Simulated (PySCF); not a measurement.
Consider C5H9O2 (SMILES C/C([O-])=C/CCO) (charge −1).

```xyz
16

C    -2.4243   -0.3338   -0.1089
C    -0.9043   -0.3484    0.0053
O    -0.3905   -1.5239    0.0141
C    -0.2544    0.8624    0.0893
C     1.2394    1.0481    0.1406
C     2.0269    0.0570    1.0059
O     2.0824   -1.2228    0.4856
H    -2.8640    0.6763   -0.0981
H    -2.7218   -0.8461   -1.0410
H    -2.8583   -0.9257    0.7163
H    -0.8651    1.7713    0.0525
H     1.7029    0.9948   -0.8713
H     1.5900    0.0883    2.0353
H     3.0682    0.4350    1.1080
H     1.1118   -1.4537    0.2648
H     1.4602    2.0691    0.5106
```

Geometry: PBE0-D3(BJ)/def2-SVP.

Level of theory: DFT single point, gas phase, functional wB97X (PySCF).

**What will maps of the electron density and electron localisation function show?**

C–O (1.28 Å): ρ at the midpoint is about 2.8 e/Å³; the ELF peaks at about 0.90 between the atoms: a polar covalent bond.
C–C (1.38 Å): ρ is about 2.1 e/Å³ halfway; the ELF peaks at about 0.95 between the atoms (localised, covalent bonding).
C–C (1.51 Å): the density is about 1.7 e/Å³ at the midpoint; the ELF peaks at about 0.95 between the atoms; localised, covalent bonding.
C–H (1.10 Å): ρ at the midpoint is about 1.8 e/Å³; the ELF climbs to about 1 towards the hydrogen, as it does in any bond to H: an ordinary covalent bond to hydrogen.

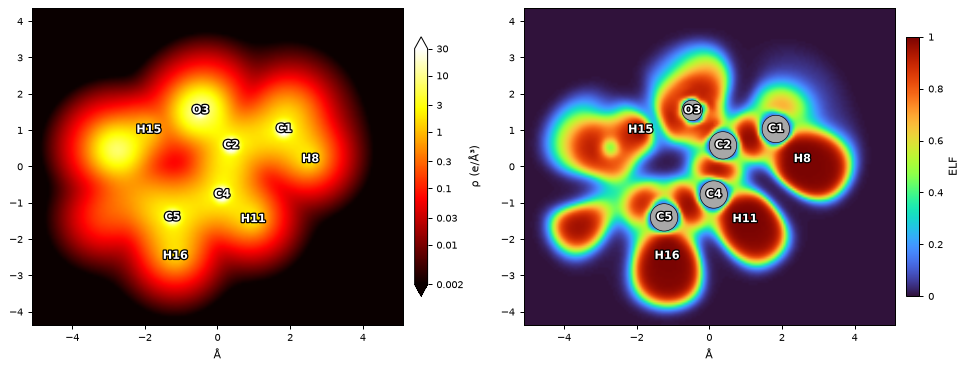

Computed electron density and electron localisation function on the plane of atoms C2, C1 and H8, in this order. Grey discs cover the atomic cores in the ELF map. 

Timing: the PySCF run behind this (16 atoms in its input) took 26 s (wall time) on one thread of Arm Neoverse N1, with a peak memory of 0.64 GiB. The host was shared with other jobs.
